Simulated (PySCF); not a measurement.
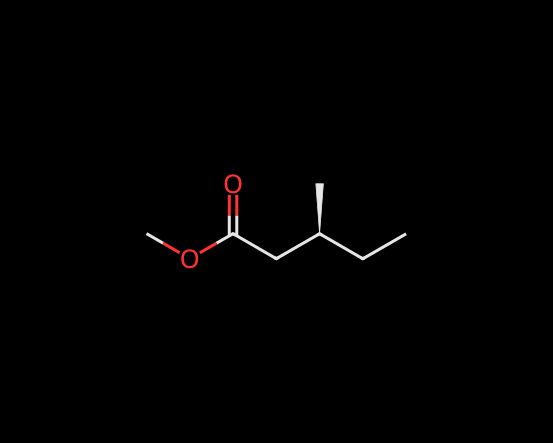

Question: Give its SMILES.

Answer: CC[C@H](C)CC(=O)OC

Question: What is the molecular formula?

Answer: C7H14O2.

Question: An optimisation with PBE0-D3(BJ)/def2-SVP gave a structure of which point group?

Answer: C1.

The parts below concern this one geometry. Atoms keep their numbers from picture to picture. The geometry was computed by an optimisation with PBE0-D3(BJ)/def2-SVP. No frequency run is at hand to confirm it as a minimum.

### Shape

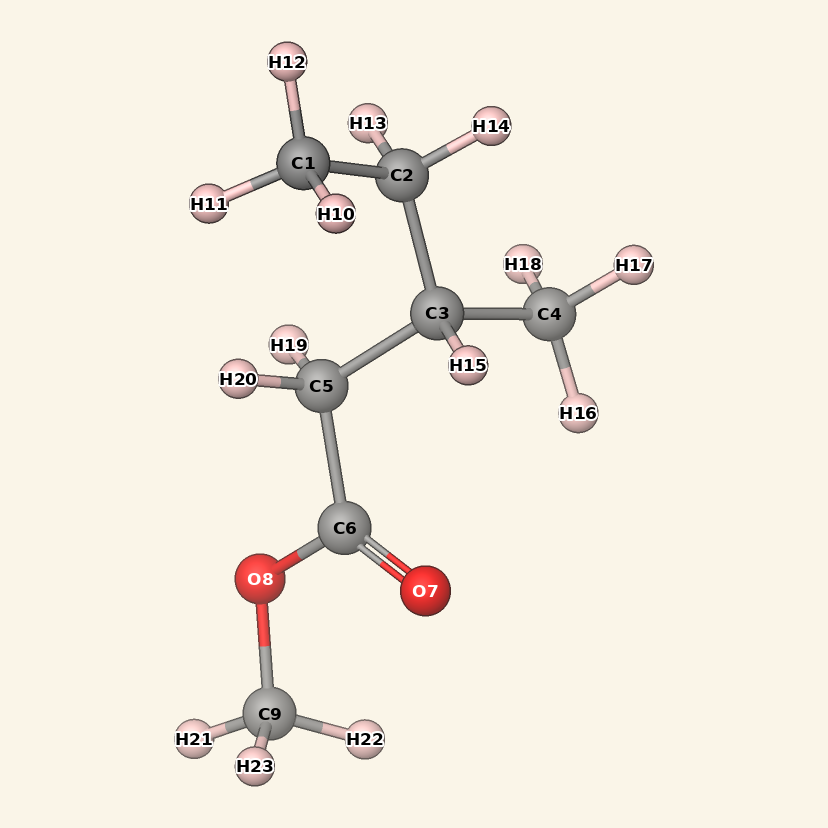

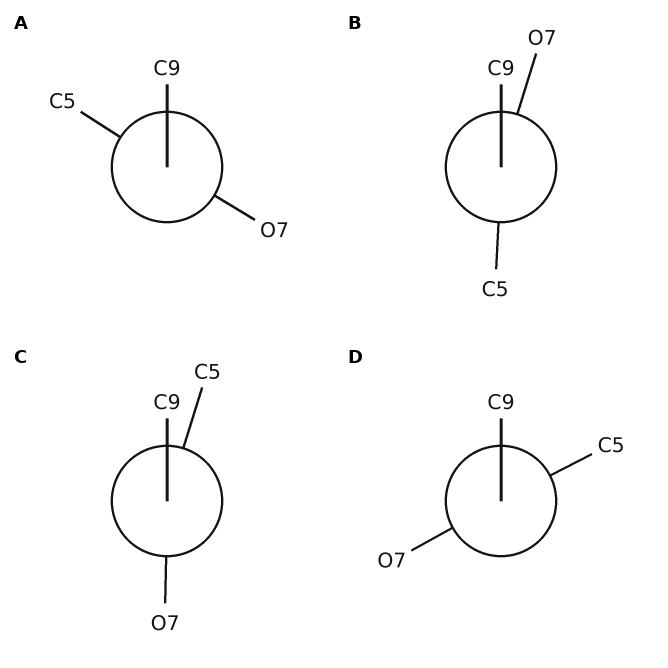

Atoms fade into the background with distance from the viewer. Bonds that would overlap in a projection are set slightly apart. No frequency run is at hand to confirm it as a minimum.

Question: Which Newman projection shows the view along O8–C6, with O8 in front?

Answer: B. The torsion angle C9–O8–C6–O7 is 1°, synperiplanar (eclipsed).

### Electronic properties

No frequency run is at hand to confirm it as a minimum. Level of theory: PBE0/pcSseg-1 in water (IEF-PCM) (PySCF 2.14.0).

Question: Estimate the LUMO energy (Kohn–Sham orbital).

Answer: 0.34 eV.

Question: Give the dipole moment at this level.

Answer: 2.22 D.

Question: Give the HOMO energy (Kohn–Sham orbital) at this level.

Answer: −8.15 eV.

### Quadrupole coupling

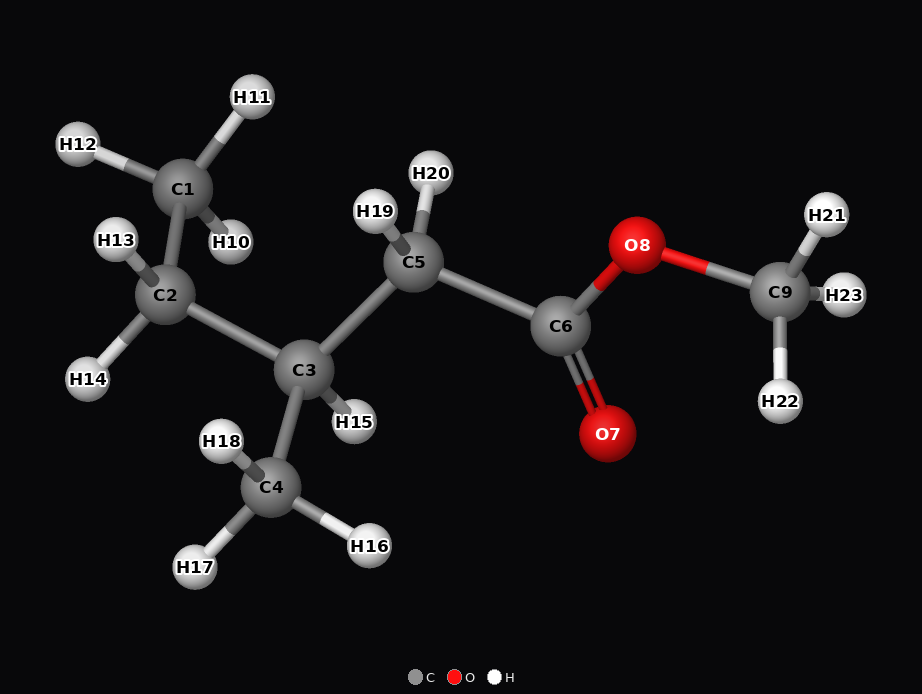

No frequency run is at hand to confirm it as a minimum. Electric field gradients from the ground-state density, PBE0/pcSseg-1 in acetonitrile (IEF-PCM) (PySCF 2.14.0), non-relativistic apart from any core potentials.

Give the largest field-gradient component, the quadrupole coupling constant and the asymmetry for 17O at O7 (Q = −25.6 mb), 17O at O8 (Q = −25.6 mb), 2H at H10 (Q = 2.86 mb), 2H at H11 (Q = 2.86 mb), 2H at H12 (Q = 2.86 mb), 2H at H13 (Q = 2.86 mb).

```
atom  V_zz (a.u.)  e²qQ/h (MHz)     η
  O7       −1.566          9.42  0.11
  O8        1.686        −10.14  0.38
 H10        0.290         0.195  0.02
 H11        0.291         0.195  0.03
 H12        0.293         0.197  0.02
 H13        0.280         0.188  0.03
```

### NMR shielding

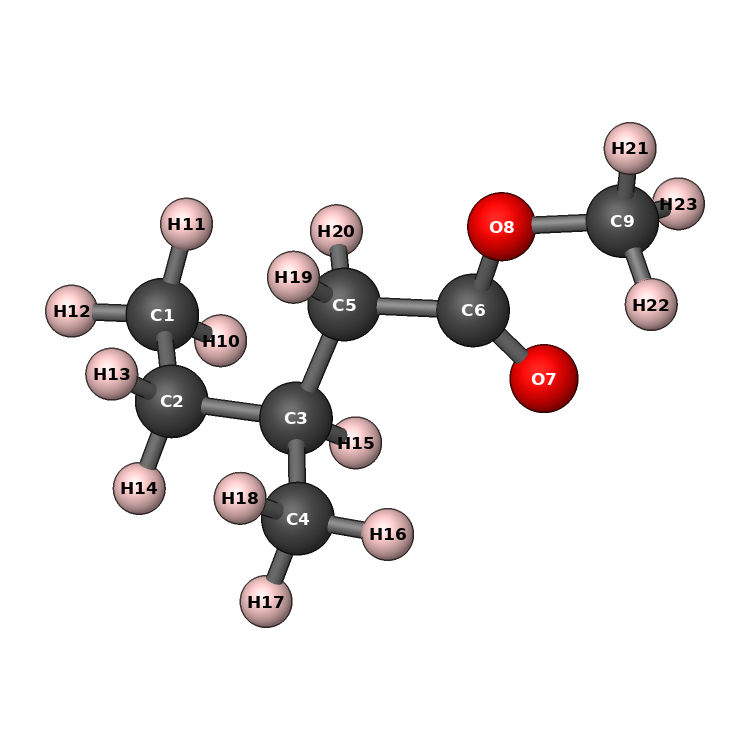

No frequency run is at hand to confirm it as a minimum. Method: GIAO PBE0/pcSseg-1 NMR shielding, non-relativistic, IEF-PCM acetonitrile (PySCF 2.14.0). Principal shieldings σ11 ≤ σ22 ≤ σ33, span Ω = σ33 − σ11, skew κ = 3(σiso − σ22)/Ω.

Question: Which C atom has the most anisotropic shielding?

Answer: C6, with a span of 161 ppm.

Give the shielding tensors of the C atoms.

| atom | σ11 | σ22 | σ33 | σiso | Ω | κ |
| --- | --- | --- | --- | --- | --- | --- |
| C1 | 158.7 | 169.5 | 186.3 | 171.5 | 27.7 | 0.22 |
| C2 | 138.2 | 148.8 | 172.4 | 153.1 | 34.2 | 0.38 |
| C3 | 144.5 | 149.8 | 162.3 | 152.2 | 17.9 | 0.41 |
| C4 | 145.5 | 154.9 | 187.1 | 162.5 | 41.6 | 0.55 |
| C5 | 123.1 | 141.6 | 171.8 | 145.5 | 48.7 | 0.24 |
| C6 | −91.1 | 27.2 | 70.3 | 2.2 | 161.4 | −0.47 |
| C9 | 102.2 | 117.5 | 177.8 | 132.5 | 75.7 | 0.59 |

Shieldings and span in ppm.

### Bond orders

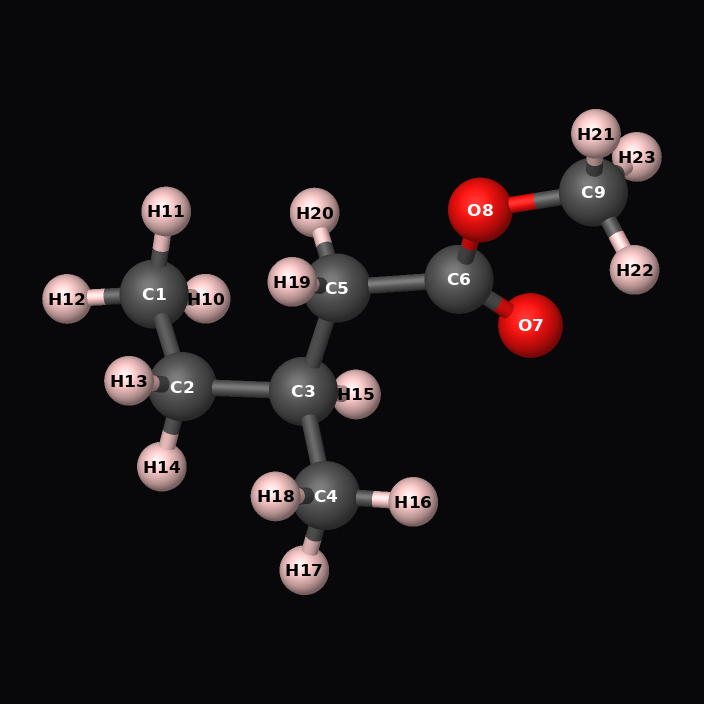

Every bond is drawn as one stick. No frequency run is at hand to confirm it as a minimum. Method: PBE0/pcSseg-1 in acetonitrile (IEF-PCM) (PySCF 2.14.0).

Question: Which bond between heavy atoms has the highest Mayer bond order?

Answer: C6–O7, 1.89, at a length of 1.204 Å.

List the Mayer bond orders of C1–C2, C2–C3, C3–C4, C3–C5, C5–C6, C6–O7, C6–O8, O8–C9 (bonds between heavy atoms, one of each equivalent set).

```json
{"bond": "C1–C2", "Mayer order": "1.06", "length (Å)": "1.521"}
{"bond": "C2–C3", "Mayer order": "1.02", "length (Å)": "1.531"}
{"bond": "C3–C4", "Mayer order": "1.04", "length (Å)": "1.525"}
{"bond": "C3–C5", "Mayer order": "0.99", "length (Å)": "1.525"}
{"bond": "C5–C6", "Mayer order": "0.99", "length (Å)": "1.505"}
{"bond": "C6–O7", "Mayer order": "1.89", "length (Å)": "1.204"}
{"bond": "C6–O8", "Mayer order": "1.11", "length (Å)": "1.339"}
{"bond": "O8–C9", "Mayer order": "0.86", "length (Å)": "1.416"}
```

Wall-clock times with 23 atoms in the input: PBE0/pcSseg-1 NMR shielding (2 runs), 24 to 25 s each; PBE0-D3(BJ)/def2-SVP geometry optimisation, 1.9 min. They ran on one thread of AMD EPYC 9R45. This isn't a like-for-like benchmark. The hosts were shared with other jobs.
